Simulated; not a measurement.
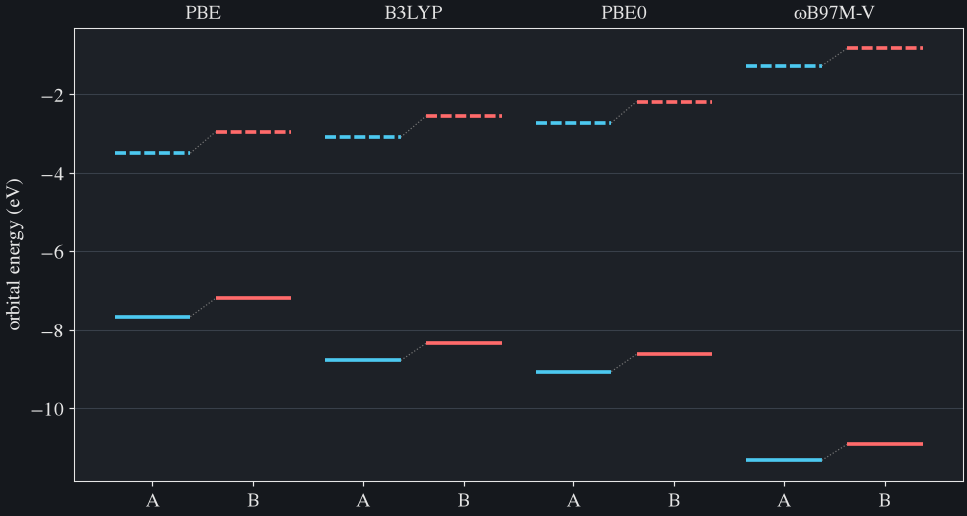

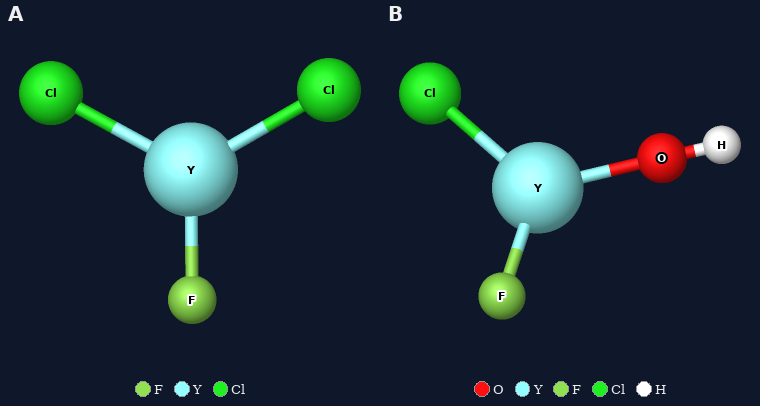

One change: A, YCl₂F (SMILES [F][Y]([Cl])[Cl]), becomes B, YHOClF (SMILES [OH][Y]([F])[Cl]). Cl on Y is replaced by OH. HOMO (solid) and LUMO (dashed) computed in def2-TZVPP at PBE0-D4/def2-TZVP geometries, both minima by their frequencies, gas phase.

**What does the change do to HOMO and LUMO?**

PBE: the HOMO rises by 0.47 eV, the LUMO rises by 0.54 eV, and the separation goes from 4.17 to 4.25 eV. B3LYP: the HOMO rises by 0.44 eV, the LUMO rises by 0.54 eV, and the separation goes from 5.69 to 5.79 eV. PBE0: the HOMO rises by 0.44 eV, the LUMO rises by 0.54 eV, and the separation goes from 6.34 to 6.44 eV. ωB97M-V: the HOMO rises by 0.41 eV, the LUMO rises by 0.44 eV, and the separation goes from 10.06 to 10.09 eV.

**Do the functionals agree on the effect?**

They agree on the direction for both levels; the HOMO shift lies between 0.41 and 0.47 eV and the LUMO shift between 0.44 and 0.54 eV, while the separations themselves differ by up to 5.9 eV between functionals.

Note: core potentials past krypton.
